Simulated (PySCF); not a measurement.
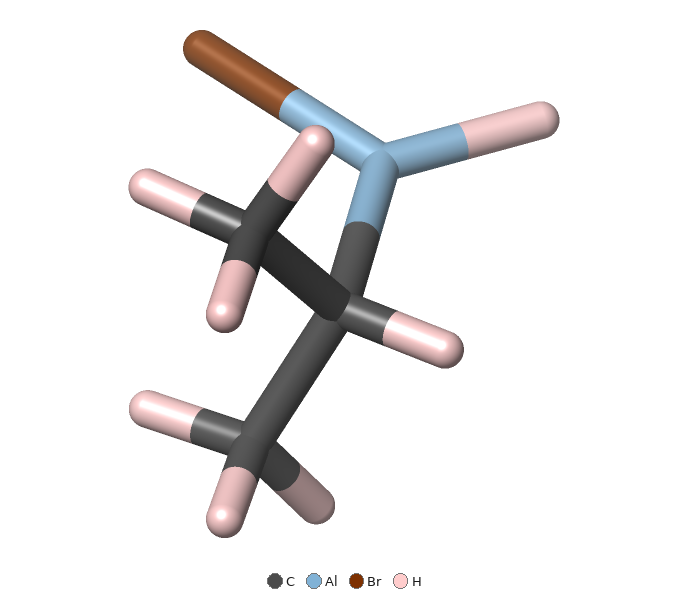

Computed geometry: GFN2-xTB optimisation. No frequency run is at hand to confirm it as a minimum. Properties computed with B3LYP/def2-SVPD, gas phase (PySCF 2.14.0). Excitations: vertical, linear response.

> Estimate the dipole moment.

1.80 D.

> Give the LUMO energy (Kohn–Sham orbital) at this level.

−1.56 eV.

> Give the brightest of the 8 lowest singlets at this level.

6.16 eV.

> Give the mean static polarisability at this level.

86.6 bohr³.

The geometry is semi-empirical. Around Al, Br such bond lengths and angles can be off by a tenth of an ångström or more and by several degrees, and values that hang on the shape move with them.

Timing: the TDDFT B3LYP/def2-SVPD run behind this (13 atoms in its input) took 26 s of wall time on one thread of Arm Neoverse V2, with a peak memory of 0.8 GiB. The host was shared, so the time is rough.
